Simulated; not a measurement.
System: C3LiO (doublet).

```csv
atom,x (Å),y (Å),z (Å)
C,0.2387,0.3923,-0.0566
C,-1.0458,-0.1134,-0.1732
C,1.4874,0.5429,-0.1249
Li,0.6614,-1.3706,-1.0471
O,-1.3587,-1.1698,-0.6992
```

Geometry: PBE0-D3(BJ)/pcseg-1.

Level of theory: isolated molecule in a Gaussian basis; Kohn-Sham density functional theory, functional PBE0.

Q: Predict the electron density, electron localisation function and spin density between the atoms.

A: C–O (1.22 Å): the density is about 3.3 e/Å³ at the midpoint; the ELF peaks at about 0.85 between the atoms (a multiple bond).
C–C (1.26 Å): ρ is about 2.7 e/Å³ halfway; the ELF peaks at about 0.90 between the atoms: a multiple bond.
Li–O (2.06 Å): ρ at the midpoint is about 0.29 e/Å³; the ELF peaks at about 0.90 in the valence shell of O, 0.5 Å from its nucleus, and falls to about 0 next to Li (a largely ionic contact).
C–Li (2.07 Å): ρ at the midpoint is about 0.33 e/Å³; the ELF peaks at about 0.70 in the valence shell of C, 0.8 Å from its nucleus, and is about 0.60 at the midpoint.
The unpaired spin (1 electron) lies mostly on C2 (about 0.6), O5 (about 0.2) and C3 (about 0.1), in electrons by Hirshfeld's partition.

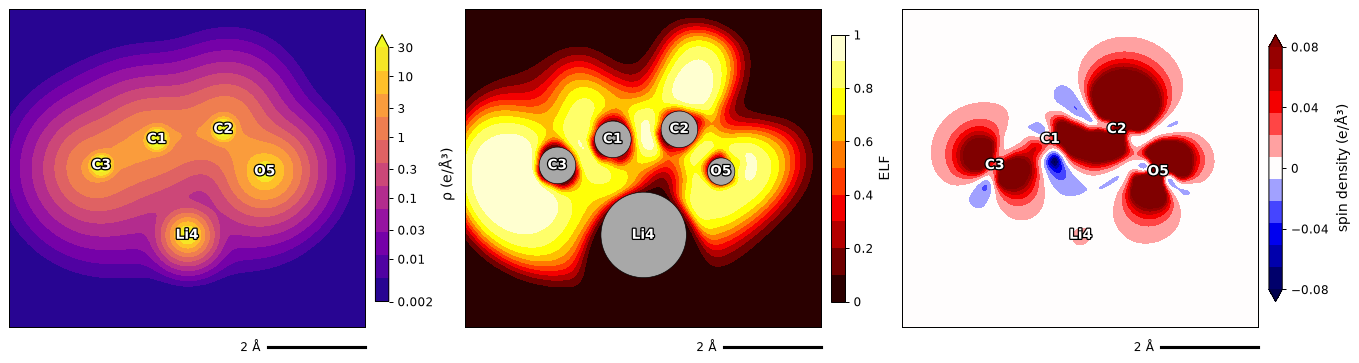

Computed electron density, electron localisation function and spin density on the molecular plane, in this order. Grey discs cover the atomic cores in the ELF map. 

Timing: the run behind this (5 atoms in its input) needed 11 s of wall time on one thread of Arm Neoverse V1. Launch command: `dft run input.yaml --threads 1 --pin off --max-ram 2610MiB --events-out events.jsonl --progress --plain --runs-dir runs`. The host was shared with other jobs. The program was a development build.
